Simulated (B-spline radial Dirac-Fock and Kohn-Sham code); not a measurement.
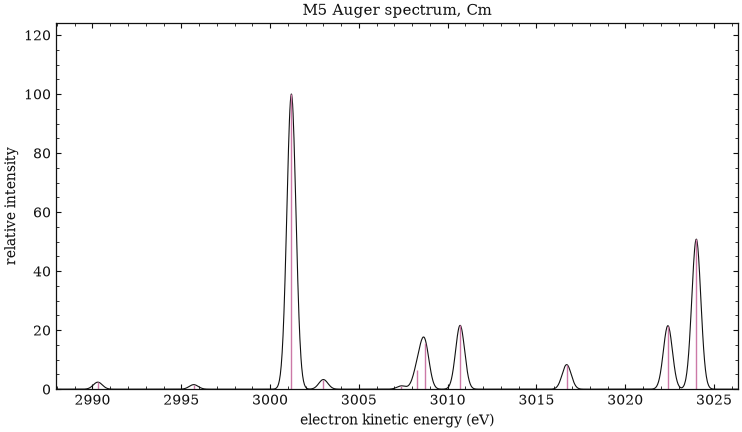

The Auger multiplet of an M5 hole with both final holes in N67, broadened by 0.60 eV full width. Kinetic energies count from the vacuum level; very weak lines are left out. Lines are named by their largest jj component, which in light atoms can differ from the customary names. Species: neutral curium, configuration [Rn] 5f7 6d3, which is not the ground configuration. Level of theory: Dirac–Fock ΔSCF energies in intermediate coupling of the two holes, Coulomb rates, valence shells as spectators; calculated with a radial B-spline solver.

What can be read from it?

The strongest line is M5-N6N7 J=6 at 3.0012 keV (43 % of the multiplet), followed by M5-N7N7 J=6 at 3.0240 keV (22 %), M5-N6N7 J=5 at 3.0107 keV (9.2 %), M5-N7N7 J=4 at 3.0224 keV (9.2 %). The lines shown span 2.990 keV to 3.024 keV.
